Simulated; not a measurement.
# Atomic calculation, with input and output: Pa²⁺

- system: the protactinium ion Pa²⁺ in the configuration [Rn] 5f2 6d1 (5f: 1.25 up, 0.75 down, 6d: 0.5 up, 0.5 down).
- method: scalar-relativistic Kohn-Sham, PBE, spin-polarised, spherical densities, finite nucleus (the in-house radial solver)

## Key numbers

| quantity | value |
| --- | --- |
| outcome | converged |
| total energy | −27189.9132 hartree |
| kinetic energy | 31794.4243 hartree |
| electron–nucleus energy | −68624.9908 hartree |
| Hartree energy | 10102.8239 hartree |
| exchange–correlation energy | −462.170637 hartree |
| radius at density 0.001 e/bohr³ | 4.10 bohr |
| SCF iterations | 15 |
| hardware | 1 CPU thread, shared host |

## The input
```
Z 91
configuration [Rn] 5f1.25 5f0.75 6d0.5 6d0.5
relativity scalar-relativistic
functional pbe,pbe
spin polarised
nucleus finite rms 5.6995 fm
c 137.035999084
```

Energies in input and log are in hartree, lengths in bohr (the nuclear radius in fm).

## Output
```
1s      1   1.0000       -4149.05119307
2s      1   1.0000        -773.00324537
2p      1   3.0000        -645.11407811
3s      1   1.0000        -194.77869388
3p      1   3.0000        -159.15222139
3d      1   5.0000        -127.60828878
4s      1   1.0000         -49.60783052
4p      1   3.0000         -37.95731838
4d      1   5.0000         -26.01693367
4f      1   7.0000         -13.29569311
5s      1   1.0000         -11.28634106
5p      1   3.0000          -7.71261813
5d      1   5.0000          -3.89832695
5f      1   1.2500          -0.55892342
6s      1   1.0000          -2.15305400
6p      1   3.0000          -1.29769904
6d      1   0.5000          -0.51663183
1s      2   1.0000       -4149.05120284
2s      2   1.0000        -773.00323380
2p      2   3.0000        -645.11406764
3s      2   1.0000        -194.77728335
3p      2   3.0000        -159.15075863
3d      2   5.0000        -127.60716489
4s      2   1.0000         -49.60688834
4p      2   3.0000         -37.95654254
4d      2   5.0000         -26.01609890
4f      2   7.0000         -13.29434071
5s      2   1.0000         -11.28151051
5p      2   3.0000          -7.70593403
5d      2   5.0000          -3.88942506
5f      2   0.7500          -0.54923905
6s      2   1.0000          -2.14259126
6p      2   3.0000          -1.28928414
6d      2   0.5000          -0.51219467
Etot -27189.91315290143
Ekin 31794.42430477947
Encl -68624.99076405932
Eh 10102.823942904928
Exc -462.1706365265158
err 5.973976512974803e-09
it 15
```

## Orbitals

| orbital | occupation | energy (eV) | ⟨r⟩ (bohr) | outer maximum (bohr) |
| --- | --- | --- | --- | --- |
| 1s down | 1 | −112901.4 | 0.01388 | 0.00829 |
| 1s up | 1 | −112901.4 | 0.01388 | 0.00829 |
| 2s up | 1 | −21034.5 | 0.05827 | 0.0491 |
| 2s down | 1 | −21034.5 | 0.05827 | 0.0491 |
| 2p up | 3 | −17554.4 | 0.05412 | 0.0418 |
| 2p down | 3 | −17554.4 | 0.05412 | 0.0418 |
| 3s up | 1 | −5300.2 | 0.1503 | 0.139 |
| 3s down | 1 | −5300.2 | 0.1503 | 0.139 |
| 3p up | 3 | −4330.8 | 0.1543 | 0.141 |
| 3p down | 3 | −4330.7 | 0.1543 | 0.141 |
| 3d up | 5 | −3472.4 | 0.1403 | 0.116 |
| 3d down | 5 | −3472.4 | 0.1403 | 0.116 |
| 4s up | 1 | −1349.9 | 0.3260 | 0.310 |
| 4s down | 1 | −1349.9 | 0.3260 | 0.310 |
| 4p up | 3 | −1032.9 | 0.3506 | 0.330 |
| 4p down | 3 | −1032.9 | 0.3506 | 0.330 |
| 4d up | 5 | −707.957 | 0.3642 | 0.334 |
| 4d down | 5 | −707.934 | 0.3642 | 0.334 |
| 4f up | 7 | −361.794 | 0.3622 | 0.291 |
| 4f down | 7 | −361.757 | 0.3622 | 0.291 |
| 5s up | 1 | −307.117 | 0.6824 | 0.647 |
| 5s down | 1 | −306.986 | 0.6822 | 0.646 |
| 5p up | 3 | −209.871 | 0.7681 | 0.718 |
| 5p down | 3 | −209.689 | 0.7678 | 0.718 |
| 5d up | 5 | −106.079 | 0.9068 | 0.815 |
| 5d down | 5 | −105.837 | 0.9064 | 0.815 |
| 6s up | 1 | −58.588 | 1.509 | 1.38 |
| 6s down | 1 | −58.303 | 1.510 | 1.38 |
| 6p up | 3 | −35.312 | 1.847 | 1.65 |
| 6p down | 3 | −35.083 | 1.850 | 1.65 |
| 5f up | 1.25 | −15.209 | 1.537 | 1.11 |
| 5f down | 0.75 | −14.946 | 1.543 | 1.11 |
| 6d up | 0.5 | −14.058 | 2.797 | 2.33 |
| 6d down | 0.5 | −13.938 | 2.810 | 2.34 |

## Slater integrals of the outer shells (hartree)

```
 integral   value
F0(6d,6d)  0.3227
F2(6d,6d)  0.1722
F4(6d,6d)  0.1150
F0(6d,5f)  0.3882
F2(6d,5f)  0.1426
F4(6d,5f)  0.0802
G1(6d,5f)  0.1013
G3(6d,5f)  0.0724
G5(6d,5f)  0.0536
F0(6d,6p)  0.3766
F2(6d,6p)  0.1773
G1(6d,6p)  0.1891
G3(6d,6p)  0.1190
F0(5f,5f)  0.5968
F2(5f,5f)  0.2901
F4(5f,5f)  0.1865
F6(5f,5f)  0.1358
F0(5f,6p)  0.5244
F2(5f,6p)  0.2468
G2(5f,6p)  0.1851
```

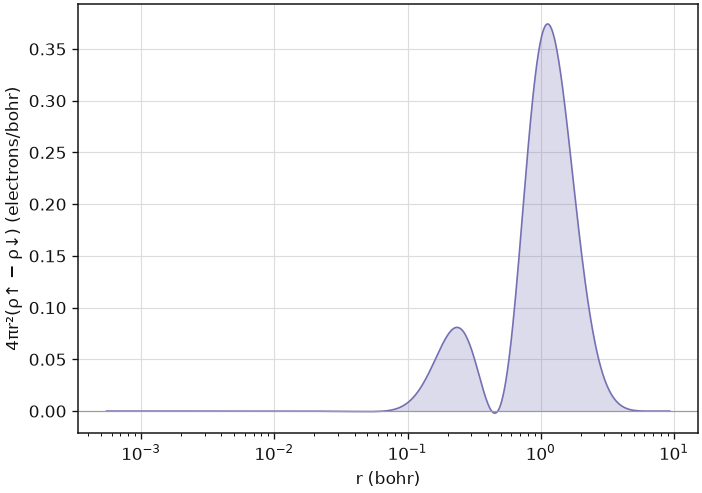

Figure 1. The radial spin density. The curve integrates to 0.5 unpaired electrons, held by 5f (+0.5). Its largest value, 0.374 electrons/bohr, lies near r = 1.1 bohr. Regions of the opposite sign are negligible.

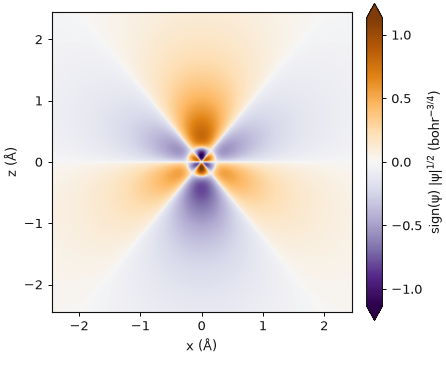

Figure 2. One occupied orbital of up spin is shown. In the xz plane through the nucleus, the colour gives the signed square root of ψ. (1 bohr = 0.529 Å.) The radial function comes from the spherical calculation and is multiplied by a real spherical harmonic; the overall sign is chosen so that the largest lobe of P(r) is positive; at the scalar-relativistic level it is the large component. It is 5f(z³) of up spin. It has the nodal plane xy and two cones about z and 1 radial node, at r = 0.449 bohr. The outermost maximum of P² lies at 1.11 bohr, ⟨r⟩ = 1.54 bohr, 90 % of the charge lies within 2.51 bohr, and the eigenvalue is −15.2 eV, with 1.25 electrons in the shell for this spin.

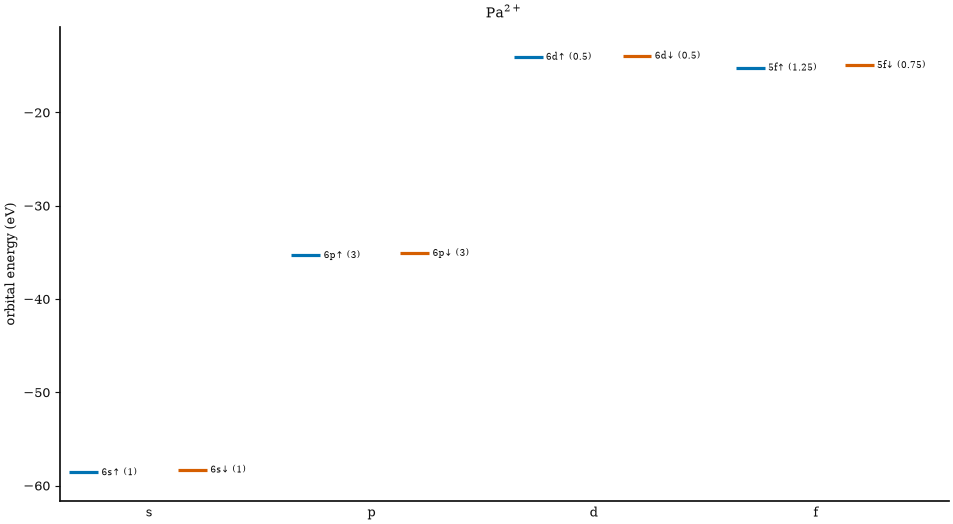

Figure 3. The outer levels are drawn by angular momentum (occupations in brackets, up spins at the left of each column and down spins at the right). The highest occupied level is 6d down at −13.9 eV. The highest 6 occupied levels, from the top down, are 6d down (−13.9 eV), 6d up (−14.1 eV), 5f down (−14.9 eV), 5f up (−15.2 eV), 6p down (−35.1 eV), 6p up (−35.3 eV). The largest exchange splitting (down less up) among the shells drawn in both spins is that of 6s, 0.285 eV.

The run behind this needed 0.36 s of wall time on one thread (processor not recorded).
